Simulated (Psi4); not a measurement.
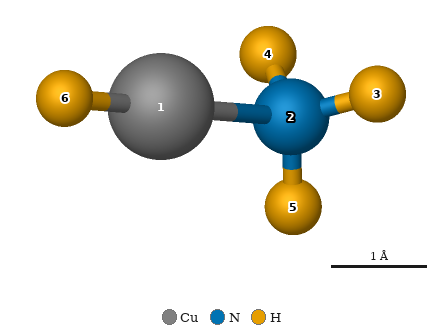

Figure 1. The input geometry (ball-and-stick view, seen at a tilt; atoms are numbered from 1 in the order of the input). Sticks mark near contacts. Bond lengths as drawn: Cu–H 1.45 Å, Cu–N 1.97 Å and H–N 1.02 Å.

# Field calculation, with input and output: CuNH4

System: CuNH4 (Cu(NH3)H).
Method: BLYP/aug-cc-pVTZ, RKS, DKH2, in an applied electric field (Psi4 1.11).

The geometry comes from this level: GFN2-xTB.

## The program's output
```
Psi4 1.11 release

Relativistic analytic gradients are not implemented yet, re-routing to finite differences.

   => Loading Basis Set <=

    Name: AUG-CC-PVTZ
    Role: ORBITAL
    Keyword: BASIS

         ---------------------------------------------------------
                                   SCF
                              RKS Reference
                        1 Threads,   1525 MiB Core
         ---------------------------------------------------------

  ==> Geometry <==

    Molecular point group: c1
    Full point group: C1

    Geometry (in Angstrom), charge = 0, multiplicity = 1:

       Center              X                  Y                   Z               Mass
    ------------   -----------------  -----------------  -----------------  -----------------
         CU           0.000226239338    -0.000259363523    -0.408719457393    62.929597720000
         N            0.000226239338    -0.000259363523     1.560593542607    14.003074004430
         H            0.000226239338    -0.958760518712     1.903583763959     1.007825032230
         H           -0.835632183561     0.479843395863     1.888369141131     1.007825032230
         H            0.828672637666     0.484350505746     1.899963788482     1.007825032230
         H           -0.010536751366     0.014365221164    -1.854500433398     1.007825032230

  Running in c1 symmetry.

  Rotational constants: A =      6.03993  B =      0.27928  C =      0.27927 [cm^-1]
  Rotational constants: A = 181072.68067  B =   8372.54703  C =   8372.43179 [MHz]
  Nuclear repulsion =   96.955375482075297

  Charge       = 0
  Multiplicity = 1
  Electrons    = 40
  Nalpha       = 20
  Nbeta        = 20

  ==> Algorithm <==

  SCF Algorithm Type is DF.
  DIIS enabled.
  MOM disabled.
  Fractional occupation disabled.
  Guess Type is SAD.
  Energy threshold   = 1.00e-06
  Density threshold  = 1.00e-06
  Integral threshold = 1.00e-12

  ==> Primary Basis <==

  Basis Set: AUG-CC-PVTZ
    Blend: AUG-CC-PVTZ
    Number of shells: 75
    Number of basis functions: 231
    Number of Cartesian functions: 274
    Spherical Harmonics?: true
    Max angular momentum: 4

  ==> DFT Potential <==

   => LibXC <=

    Version 7.1.2

   => Composite Functional: BLYP <=

    BLYP GGA Exchange-Correlation Functional

    Deriv               =              1
    GGA                 =           TRUE
    Meta                =          FALSE

    Exchange Hybrid     =          FALSE
    MP2 Hybrid          =          FALSE

   => Exchange Functionals <=

    1.0000     XC_GGA_X_B88

   => Correlation Functionals <=

    1.0000     XC_GGA_C_LYP

   => LibXC Density Thresholds  <==

    XC_GGA_C_LYP:  1.00E-14
    XC_GGA_X_B88:  1.00E-15

   => Molecular Quadrature <=

    Radial Scheme          =       TREUTLER
    Pruning Scheme         =           NONE
    Nuclear Scheme         =       TREUTLER

    Blocking Scheme        =         OCTREE
    BS radius alpha        =              1
    Pruning alpha          =              1
    Radial Points          =             75
    Spherical Points       =            302
    Total Points           =         131854
    Total Blocks           =           1045
    Max Points             =            256
    Max Functions          =            231
    Weights Tolerance      =       1.00E-15

   => Loading Basis Set <=

    Name: (AUG-CC-PVTZ AUX)
    Role: JKFIT
    Keyword: DF_BASIS_SCF

   => Loading Basis Set <=

    Name: (AUG-CC-PVTZ AUX)
    Role: DECON
    Keyword: BASIS_RELATIVISTIC

  ==> Integral Setup <==

  DFHelper Memory: AOs need 0.236 GiB; user supplied 0.354 GiB.
  SCF_SUBTYPE=INCORE selected. In-core MEM_DF algorithm will be used.
  Using in-core AOs.

  ==> MemDFJK: Density-Fitted J/K Matrices <==

    J tasked:                   Yes
    K tasked:                    No
    wK tasked:                   No
    Memory [MiB]:               362
    Algorithm:                 Core
    Schwarz Cutoff:           1E-12
    Mask sparsity (%):       0.5397
    Fitting Condition:        1E-10

   => Auxiliary Basis Set <=

  Basis Set: (AUG-CC-PVTZ AUX)
    Blend: AUG-CC-PVTZ-JKFIT + DEF2-UNIVERSAL-JKFIT
    Number of shells: 144
    Number of basis functions: 552
    Number of Cartesian functions: 728
    Spherical Harmonics?: true
    Max angular momentum: 6

  Cached 100.0% of DFT collocation blocks in 0.763 [GiB].

  Perturbing V by -0.005000 mu(x).
    Computing 2-order Douglas-Kroll-Hess integrals.
    Adding Douglas-Kroll-Hess corrections to the potential integrals.
  Minimum eigenvalue in the overlap matrix is 5.4732685546E-05.
  Reciprocal condition number of the overlap matrix is 4.8462399948E-06.
    Using symmetric orthogonalization.

  ==> Pre-Iterations <==

  SCF Guess: Superposition of Atomic Densities via on-the-fly atomic UHF (no occupation information).

   -------------------------
    Irrep   Nso     Nmo
   -------------------------
     A        231     231
   -------------------------
    Total     231     231
   -------------------------

  ==> Iterations <==

                           Total Energy        Delta E     RMS |[F,P]|

   @DF-RKS iter SAD: -1706.44607158946633   -1.70645e+03   0.00000e+00
   @DF-RKS iter   1: -1704.53833039052142    1.90774e+00   2.24695e-02 DIIS/ADIIS
   @DF-RKS iter   2: -1655.86574992731880    4.86726e+01   4.56722e-02 DIIS/ADIIS
   @DF-RKS iter   3: -1708.21526348568545   -5.23495e+01   4.67545e-03 DIIS/ADIIS
   @DF-RKS iter   4: -1668.89653097182600    3.93187e+01   2.75571e-02 DIIS/ADIIS
   @DF-RKS iter   5: -1708.71454224308673   -3.98180e+01   2.72712e-03 DIIS/ADIIS
   @DF-RKS iter   6: -1708.77223093968018   -5.76887e-02   1.17311e-03 DIIS/ADIIS
   @DF-RKS iter   7: -1708.78755134419657   -1.53204e-02   3.70627e-04 DIIS/ADIIS
   @DF-RKS iter   8: -1708.78902032192968   -1.46898e-03   1.10812e-04 DIIS/ADIIS
   @DF-RKS iter   9: -1708.78913094455947   -1.10623e-04   5.24913e-05 DIIS
   @DF-RKS iter  10: -1708.78916117199469   -3.02274e-05   1.74412e-05 DIIS
   @DF-RKS iter  11: -1708.78916462637517   -3.45438e-06   3.69761e-06 DIIS
   @DF-RKS iter  12: -1708.78916475486812   -1.28493e-07   2.11488e-07 DIIS
  Energy and wave function converged.

  ==> Post-Iterations <==

   Electrons on quadrature grid:
      Ntotal   =   39.9999949722 ; deviation = -5.028e-06

    Orbital Energies [Eh]
    ---------------------

    Doubly Occupied:

       1A   -324.483215     2A    -38.986623     3A    -33.845319
       4A    -33.840014     5A    -33.839990     6A    -14.074601
       7A     -4.188925     8A     -2.661140     9A     -2.649749
      10A     -2.649707    11A     -0.846649    12A     -0.489025
      13A     -0.487654    14A     -0.357515    15A     -0.230040
      16A     -0.182956    17A     -0.182951    18A     -0.175699
      19A     -0.175689    20A     -0.169300

    Virtual:

      21A     -0.062330    22A     -0.023036    23A     -0.017108
      24A      0.000821    25A      0.010403    26A      0.013690
      27A      0.027029    28A      0.029310    29A      0.044004
      30A      0.053605    31A      0.070108    32A      0.074560
      33A      0.077978    34A      0.080564    35A      0.088727
      36A      0.095685    37A      0.104889    38A      0.133750
      39A      0.156731    40A      0.157264    41A      0.170022
      42A      0.172656    43A      0.205959    44A      0.211422
      45A      0.213743    46A      0.242777    47A      0.253296
      48A      0.259932    49A      0.266720    50A      0.269332
      51A      0.284575    52A      0.286916    53A      0.287919
      54A      0.295987    55A      0.309666    56A      0.334067
      57A      0.357432    58A      0.385103    59A      0.388076
      60A      0.423521    61A      0.424191    62A      0.479143
      63A      0.480658    64A      0.485034    65A      0.518912
      66A      0.569946    67A      0.571269    68A      0.603584
      69A      0.642045    70A      0.643941    71A      0.648319
      72A      0.704110    73A      0.707559    74A      0.711746
      75A      0.728572    76A      0.729638    77A      0.736588
      78A      0.813078    79A      0.815492    80A      0.819187
      81A      0.825440    82A      0.829048    83A      0.860539
      84A      0.861971    85A      0.877928    86A      0.883850
      87A      0.941581    88A      0.956477    89A      0.959717
      90A      0.999720    91A      0.999967    92A      1.031542
      93A      1.033541    94A      1.061487    95A      1.065376
      96A      1.070989    97A      1.140426    98A      1.143115
      99A      1.153872   100A      1.197277   101A      1.263028
     102A      1.266477   103A      1.285418   104A      1.408547
     105A      1.412538   106A      1.433705   107A      1.475010
     108A      1.494899   109A      1.499587   110A      1.502537
     111A      1.514818   112A      1.527781   113A      1.529554
     114A      1.645682   115A      1.648178   116A      1.651924
     117A      1.680485   118A      1.755630   119A      1.758505
     120A      1.798279   121A      1.808869   122A      1.809408
     123A      1.951414   124A      2.053248   125A      2.053750
     126A      2.065833   127A      2.135381   128A      2.137970
     129A      2.156402   130A      2.157086   131A      2.174959
     132A      2.210117   133A      2.210791   134A      2.383606
     135A      2.389087   136A      2.542755   137A      2.622696
     138A      2.879073   139A      3.057335   140A      3.169096
     141A      3.306475   142A      3.310105   143A      3.569964
     144A      3.573077   145A      3.654021   146A      3.654245
     147A      3.701676   148A      3.764211   149A      3.777644
     150A      3.780437   151A      3.787171   152A      3.830330
     153A      3.831649   154A      3.958038   155A      3.958235
     156A      4.003471   157A      4.049865   158A      4.052942
     159A      4.110129   160A      4.112205   161A      4.168216
     162A      4.186717   163A      4.187243   164A      4.230197
     165A      4.288364   166A      4.289999   167A      4.314968
     168A      4.315541   169A      4.319129   170A      4.329618
     171A      4.356392   172A      4.470102   173A      4.471809
     174A      4.525217   175A      4.549666   176A      4.551348
     177A      4.574151   178A      4.611048   179A      4.611576
     180A      4.625475   181A      4.753818   182A      4.861457
     183A      4.862083   184A      4.888606   185A      5.178856
     186A      5.179629   187A      5.299131   188A      5.338728
     189A      5.339457   190A      5.513282   191A      5.712695
     192A      5.714864   193A      5.726488   194A      5.949667
     195A      6.004324   196A      6.004347   197A      6.011050
     198A      6.017812   199A      6.103478   200A      6.105305
     201A      6.144621   202A      6.308401   203A      6.309601
     204A      6.475905   205A      6.476695   206A      6.591866
     207A      6.930516   208A      7.142385   209A      7.143396
     210A      7.800889   211A      7.801284   212A      8.106342
     213A      8.108994   214A      9.556970   215A     13.866281
     216A     13.866994   217A     13.948856   218A     13.949535
     219A     14.113563   220A     14.114266   221A     14.208273
     222A     16.328837   223A     16.352282   224A     16.352286
     225A     16.354257   226A     16.392253   227A     16.392522
     228A     16.485171   229A     16.542959   230A     16.543275
     231A     16.917771

    Final Occupation by Irrep:
              A
    DOCC [    20 ]
    NA   [    20 ]
    NB   [    20 ]

  @DF-RKS Final Energy: -1708.78916475486812

   => Energetics <=

    Nuclear Repulsion Energy =             96.9553754820752971
    One-Electron Energy =               -2568.9842931165417212
    Two-Electron Energy =                 838.9660149679267533
    DFT Exchange-Correlation Energy =     -75.7262620883283404
    Empirical Dispersion Energy =           0.0000000000000000
    VV10 Nonlocal Energy =                  0.0000000000000000
    Total Energy =                      -1708.7891647548681249

Computation Completed

Properties will be evaluated at   0.000000,   0.000000,   0.000000 [a0]

Properties computed using the SCF density matrix

 Multipole Moments:

 ------------------------------------------------------------------------------------
     Multipole            Electronic (a.u.)      Nuclear  (a.u.)        Total (a.u.)
 ------------------------------------------------------------------------------------

 L = 1.  Multiply by 2.5417464519 to convert [e a0] to [Debye]
 Dipole X            :          0.2574920           -0.0172446            0.2402475
 Dipole Y            :         -0.0254695            0.0197694           -0.0057001
 Dipole Z            :         -3.1844344            5.4966592            2.3122248
 Magnitude           :                                                    2.3246795

 ------------------------------------------------------------------------------------

	total time  =         18 seconds =       0.30 minutes

  Variable Map:
  ----------------------------------------------------------------------------
  "CURRENT ENERGY"              =>   -1708.789164754868
  "CURRENT REFERENCE ENERGY"    =>   -1708.789164754868
  "DD SOLVATION ENERGY"         =>       0.000000000000
  "DFT FUNCTIONAL TOTAL ENERGY" =>   -1708.789164754868
  "DFT TOTAL ENERGY"            =>   -1708.789164754868
  "DFT VV10 ENERGY"             =>       0.000000000000
  "DFT XC ENERGY"               =>     -75.726262088328
  "GRID ELECTRONS ALPHA"        =>      19.999997486105
  "GRID ELECTRONS BETA"         =>      19.999997486105
  "GRID ELECTRONS TOTAL"        =>      39.999994972209
  "NUCLEAR REPULSION ENERGY"    =>      96.955375482075
  "ONE-ELECTRON ENERGY"         =>   -2568.984293116542
  "PCM POLARIZATION ENERGY"     =>       0.000000000000
  "PE ENERGY"                   =>       0.000000000000
  "SCF ITERATION ENERGY"        =>   -1708.789164754868
  "SCF ITERATIONS"              =>      12.000000000000
  "SCF TOTAL ENERGY"            =>   -1708.789164754868
  "TWO-ELECTRON ENERGY"         =>     838.966014967927
  "XC GRID RADIAL POINTS"       =>      75.000000000000
  "XC GRID SPHERICAL POINTS"    =>     302.000000000000
  "XC GRID TOTAL POINTS"        =>  131854.000000000000

  Array Variable Map:
  ----------------------------------------------------------------------------
  "CURRENT DIPOLE"              =>       0.240247450638 ... 2.312224776615 1 by 3
  "SCF DIPOLE"                  =>       0.240247450638 ... 2.312224776615 1 by 3
  "SCF TOTAL ENERGIES"          =>   -1706.446071589466 ... -1708.789164754868 1 by 13

    Psi4 run time: 0:00:18.32
```

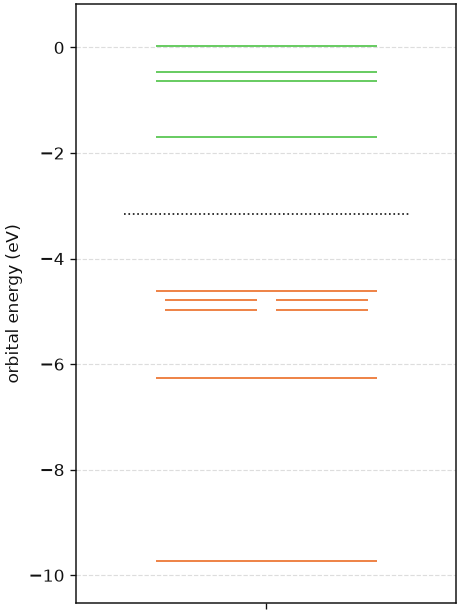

Figure 2. Orbital energies near the frontier; the dotted line parts filled from empty levels, and levels within 0.02 eV of each other stand side by side. Highest filled −4.61 eV, lowest empty −1.70 eV, 2.91 eV apart.

This output came from the following input.

## Input (job.in)
```
memory 1600 MB

molecule mol {
  0 1
  Cu
  N 1 1.969313
  H 2 1.018021 1 109.68925
  H 2 1.018133 3 109.60388 1 119.36801
  H 2 1.018009 3 109.62651 4 120.39918
  H 1 1.445895 4 156.5754 2 -179.27025
  symmetry c1
  no_reorient
  no_com
}

set {
  reference      rks
  perturb_h      true
  perturb_with   dipole
  perturb_dipole [-0.005, 0.0, 0.0]
  relativistic   dkh
  dkh_order      2
}

energy_value, wavefunction = energy("blyp/aug-cc-pVTZ", return_wfn=True)
print_variables()
```

Run as:
```bash
psi4 job.in job.out -n 1
```

## Results in brief

```json
{"quantity": "outcome", "value": "converged"}
{"quantity": "total energy", "value": "−1708.789165 hartree"}
{"quantity": "basis functions", "value": "231"}
{"quantity": "HOMO", "value": "−4.61 eV"}
{"quantity": "LUMO", "value": "−1.70 eV"}
{"quantity": "dipole moment", "value": "5.91 D"}
{"quantity": "hardware", "value": "1 thread of Intel Xeon (Granite Rapids), 64 GiB of memory available, shared host"}
{"quantity": "wall time", "value": "19 s"}
{"quantity": "peak memory", "value": "1.7 GiB"}
```
